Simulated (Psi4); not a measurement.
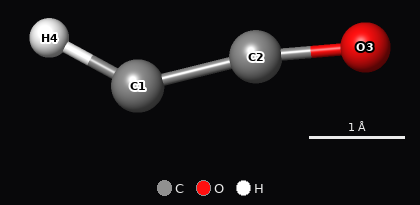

*The structure as given in the input (ball-and-stick view, seen on its broad side; atoms are numbered from 1 in the order of the input).*

# C₂HO: single-point calculation

The run: single-point calculation of C₂HO, multiplicity 2. Method and program: BLYP/6-31+G**, UKS, dispersion D3M(0), DKH2 (Psi4 1.11).

The geometry comes from this level: PBE0-D4/def2-TZVP.

Input file (c2ho.dat):
```
memory 1600 MB

molecule m {
  0 2
  C     -0.562500     0.217400    -0.417800
  C      0.342300    -0.396600     0.262400
  O      1.068800    -1.106500     0.836800
  H     -0.793100     1.225500    -0.701600
  units angstrom
  no_reorient
  no_com
}

set {
  reference      uks
  scf_type       mem_df
  e_convergence  1e-11
  ints_tolerance 1e-08
  relativistic   dkh
  dkh_order      2
}

e_tot = energy("blyp-d3mzero/6-31+G**")
```

Machine: 1 thread of AMD EPYC (Zen 3), 192 GiB of memory available, shared host.

Launch command:
```bash
psi4 c2ho.dat c2ho.out -n 1
```

Output:
```
Psi4 1.11 release

Relativistic analytic gradients are not implemented yet, re-routing to finite differences.

   => Loading Basis Set <=

    Name: 6-31+G**
    Role: ORBITAL
    Keyword: BASIS

   => BLYP-D3M: Empirical Dispersion <=

        s6 =       1.000000
        s8 =       1.841686
       sr6 =       1.279637
      beta =       0.014370

         ---------------------------------------------------------
                                   SCF
                              UKS Reference
                        1 Threads,   1525 MiB Core
         ---------------------------------------------------------

  ==> Geometry <==

    Molecular point group: c1
    Full point group: C1

    Geometry (in Angstrom), charge = 0, multiplicity = 2:

       Center              X                  Y                   Z               Mass
    ------------   -----------------  -----------------  -----------------  -----------------
         C           -0.562500000000     0.217400000000    -0.417800000000    12.000000000000
         C            0.342300000000    -0.396600000000     0.262400000000    12.000000000000
         O            1.068800000000    -1.106500000000     0.836800000000    15.994914619570
         H           -0.793100000000     1.225500000000    -0.701600000000     1.007825032230

  Running in c1 symmetry.

  Rotational constants: A =     17.47153  B =      0.27494  C =      0.27070 [cm^-1]
  Rotational constants: A = 523783.30965  B =   8242.38460  C =   8115.32790 [MHz]
  Nuclear repulsion =   52.604309608544838

  Charge       = 0
  Multiplicity = 2
  Electrons    = 21
  Nalpha       = 11
  Nbeta        = 10

  ==> Algorithm <==

  SCF Algorithm Type is MEM_DF.
  DIIS enabled.
  MOM disabled.
  Fractional occupation disabled.
  Guess Type is SAD.
  Energy threshold   = 1.00e-11
  Density threshold  = 1.00e-06
  Integral threshold = 1.00e-08

  ==> Primary Basis <==

  Basis Set: 6-31+G**
    Blend: 6-31+G**
    Number of shells: 27
    Number of basis functions: 62
    Number of Cartesian functions: 62
    Spherical Harmonics?: false
    Max angular momentum: 2

  ==> DFT Potential <==

   => LibXC <=

    Version 7.1.2

   => Composite Functional: BLYP-D3MZERO2B <=

    BLYP GGA Exchange-Correlation Functional

    Deriv               =              1
    GGA                 =           TRUE
    Meta                =          FALSE

    Exchange Hybrid     =          FALSE
    MP2 Hybrid          =          FALSE

   => Exchange Functionals <=

    1.0000     XC_GGA_X_B88

   => Correlation Functionals <=

    1.0000     XC_GGA_C_LYP

   => LibXC Density Thresholds  <==

    XC_GGA_C_LYP:  1.00E-14
    XC_GGA_X_B88:  1.00E-15

   => Molecular Quadrature <=

    Radial Scheme          =       TREUTLER
    Pruning Scheme         =           NONE
    Nuclear Scheme         =       TREUTLER

    Blocking Scheme        =         OCTREE
    BS radius alpha        =              1
    Pruning alpha          =              1
    Radial Points          =             75
    Spherical Points       =            302
    Total Points           =          88439
    Total Blocks           =            714
    Max Points             =            256
    Max Functions          =             62
    Weights Tolerance      =       1.00E-15

   => Loading Basis Set <=

    Name: (6-31+G** AUX)
    Role: JKFIT
    Keyword: DF_BASIS_SCF

   => Loading Basis Set <=

    Name: (6-31+G** AUX)
    Role: DECON
    Keyword: BASIS_RELATIVISTIC

  ==> Integral Setup <==

  DFHelper Memory: AOs need 0.011 GiB; user supplied 0.974 GiB.
  SCF_SUBTYPE=INCORE selected. In-core MEM_DF algorithm will be used.
  Using in-core AOs.

  ==> MemDFJK: Density-Fitted J/K Matrices <==

    J tasked:                   Yes
    K tasked:                    No
    wK tasked:                   No
    Memory [MiB]:               997
    Algorithm:                 Core
    Schwarz Cutoff:           1E-08
    Mask sparsity (%):       0.4683
    Fitting Condition:        1E-10

   => Auxiliary Basis Set <=

  Basis Set: (6-31+G** AUX)
    Blend: HEAVY-AUG-CC-PVDZ-JKFIT
    Number of shells: 93
    Number of basis functions: 328
    Number of Cartesian functions: 328
    Spherical Harmonics?: false
    Max angular momentum: 3

  Cached 100.0% of DFT collocation blocks in 0.143 [GiB].

    Computing 2-order Douglas-Kroll-Hess integrals.
    Adding Douglas-Kroll-Hess corrections to the potential integrals.
  Minimum eigenvalue in the overlap matrix is 7.4989696321E-05.
  Reciprocal condition number of the overlap matrix is 9.7325408498E-06.
    Using symmetric orthogonalization.

  ==> Pre-Iterations <==

  SCF Guess: Superposition of Atomic Densities via on-the-fly atomic UHF (no occupation information).

   -------------------------
    Irrep   Nso     Nmo
   -------------------------
     A         62      62
   -------------------------
    Total      62      62
   -------------------------

  ==> Iterations <==

                           Total Energy        Delta E     RMS |[F,P]|

   @DF-UKS iter SAD:  -151.51415644657595   -1.51514e+02   0.00000e+00
   @DF-UKS iter   1:  -151.77286326238482   -2.58707e-01   1.00153e-02 DIIS/ADIIS
   @DF-UKS iter   2:  -151.66576328617418    1.07100e-01   1.19974e-02 DIIS/ADIIS
   @DF-UKS iter   3:  -151.98005556518461   -3.14292e-01   1.09496e-03 DIIS/ADIIS
   @DF-UKS iter   4:  -151.97681164021705    3.24392e-03   1.62783e-03 DIIS/ADIIS
   @DF-UKS iter   5:  -151.98197637891218   -5.16474e-03   6.36024e-04 DIIS/ADIIS
   @DF-UKS iter   6:  -151.98261337909341   -6.37000e-04   8.65219e-05 DIIS
   @DF-UKS iter   7:  -151.98263094249012   -1.75634e-05   1.38487e-05 DIIS
   @DF-UKS iter   8:  -151.98263170660931   -7.64119e-07   3.49459e-06 DIIS
   @DF-UKS iter   9:  -151.98263177174431   -6.51350e-08   1.29638e-06 DIIS
   @DF-UKS iter  10:  -151.98263177814920   -6.40489e-09   3.12556e-07 DIIS
   @DF-UKS iter  11:  -151.98263177852621   -3.77014e-10   6.03049e-08 DIIS
   @DF-UKS iter  12:  -151.98263177853781   -1.15961e-11   1.28132e-08 DIIS
   @DF-UKS iter  13:  -151.98263177853829   -4.83169e-13   3.76835e-09 DIIS
  Energy and wave function converged.

  ==> Post-Iterations <==

   Electrons on quadrature grid:
      Nalpha   =   10.9999998358 ; deviation = -1.642e-07
      Nbeta    =    9.9999998652 ; deviation = -1.348e-07
      Ntotal   =   20.9999997010 ; deviation = -2.990e-07

   @Spin Contamination Metric:   3.701200394E-03
   @S^2 Expected:                7.500000000E-01
   @S^2 Observed:                7.537012004E-01
   @S   Expected:                5.000000000E-01
   @S   Observed:                5.000000000E-01

    Orbital Energies [Eh]
    ---------------------

    Alpha Occupied:

       1A    -18.905031     2A    -10.055846     3A     -9.987902
       4A     -1.042358     5A     -0.719757     6A     -0.497928
       7A     -0.456497     8A     -0.426940     9A     -0.405511
      10A     -0.254722    11A     -0.236361

    Alpha Virtual:

      12A     -0.029230    13A     -0.010775    14A     -0.002177
      15A      0.025685    16A      0.049718    17A      0.051182
      18A      0.080295    19A      0.093644    20A      0.094535
      21A      0.129877    22A      0.162528    23A      0.237526
      24A      0.245787    25A      0.246430    26A      0.289828
      27A      0.323298    28A      0.468782    29A      0.579595
      30A      0.592085    31A      0.645714    32A      0.654234
      33A      0.716537    34A      0.852172    35A      0.919477
      36A      0.976214    37A      1.100762    38A      1.119785
      39A      1.164812    40A      1.201829    41A      1.285335
      42A      1.359864    43A      1.370680    44A      1.453861
      45A      1.549648    46A      1.646495    47A      1.793423
      48A      1.877816    49A      1.879183    50A      1.887476
      51A      1.988139    52A      2.171498    53A      2.356913
      54A      2.571845    55A      2.753978    56A      2.837492
      57A      2.989608    58A      3.242615    59A      3.440388
      60A      4.194406    61A      4.272807    62A      4.665764

    Beta Occupied:

       1A    -18.898582     2A    -10.055631     3A     -9.979022
       4A     -1.031760     5A     -0.696470     6A     -0.488363
       7A     -0.448755     8A     -0.402376     9A     -0.401183
      10A     -0.224451

    Beta Virtual:

      11A     -0.202302    12A     -0.025732    13A     -0.007254
      14A      0.021367    15A      0.026116    16A      0.052274
      17A      0.058876    18A      0.082599    19A      0.094296
      20A      0.104433    21A      0.135542    22A      0.167865
      23A      0.240939    24A      0.247328    25A      0.250341
      26A      0.291104    27A      0.328906    28A      0.474461
      29A      0.594725    30A      0.602515    31A      0.660810
      32A      0.672626    33A      0.721289    34A      0.862953
      35A      0.926290    36A      0.982745    37A      1.112296
      38A      1.141628    39A      1.169702    40A      1.206874
      41A      1.308833    42A      1.377722    43A      1.385241
      44A      1.458380    45A      1.577283    46A      1.677852
      47A      1.800469    48A      1.890776    49A      1.891936
      50A      1.918728    51A      1.999031    52A      2.193507
      53A      2.374948    54A      2.575956    55A      2.755775
      56A      2.863072    57A      2.997422    58A      3.247194
      59A      3.449984    60A      4.216985    61A      4.284979
      62A      4.675171

    Final Occupation by Irrep:
              A
    DOCC [    10 ]
    SOCC [     1 ]
    NA   [    11 ]
    NB   [    10 ]

  @DF-UKS Final Energy:  -151.98263177853829

   => Energetics <=

    Nuclear Repulsion Energy =             52.6043096085448383
    One-Electron Energy =                -309.4144493185124247
    Two-Electron Energy =                 124.4756322416085652
    DFT Exchange-Correlation Energy =     -19.6468502441241810
    Empirical Dispersion Energy =          -0.0012740660551014
    VV10 Nonlocal Energy =                  0.0000000000000000
    Total Energy =                       -151.9826317785382912

  UHF NO Occupations:
  HONO-2 :    9  A 1.9993232
  HONO-1 :   10  A 1.9991305
  HONO-0 :   11  A 1.0000000
  LUNO+0 :   12  A 0.0008695
  LUNO+1 :   13  A 0.0006768
  LUNO+2 :   14  A 0.0001985
  LUNO+3 :   15  A 0.0000504

Computation Completed

Properties will be evaluated at   0.000000,   0.000000,   0.000000 [a0]

Properties computed using the SCF density matrix

 Multipole Moments:

 ------------------------------------------------------------------------------------
     Multipole            Electronic (a.u.)      Nuclear  (a.u.)        Total (a.u.)
 ------------------------------------------------------------------------------------

 L = 1.  Multiply by 2.5417464519 to convert [e a0] to [Debye]
 Dipole X            :        -12.2449655           12.1624663           -0.0824991
 Dipole Y            :         17.1026747          -16.4438298            0.6588449
 Dipole Z            :         -9.7030297            9.5627701           -0.1402596
 Magnitude           :                                                    0.6786423

 ------------------------------------------------------------------------------------

	total time  =          7 seconds =       0.12 minutes

    Psi4 run time: 0:00:06.72
```

Key numbers:

```json
{"quantity": "outcome", "value": "converged"}
{"quantity": "total energy", "value": "−151.982632 hartree"}
{"quantity": "dispersion energy", "value": "−0.001274 hartree"}
{"quantity": "basis functions", "value": "62"}
{"quantity": "⟨S²⟩", "value": "0.754"}
{"quantity": "dipole moment", "value": "1.72 D"}
{"quantity": "wall time", "value": "8.1 s"}
{"quantity": "peak memory", "value": "0.36 GiB"}
```

Remarks:

Settings chosen away from the usual ones: e_convergence set to 1e-11; ints_tolerance set to 1e-08.
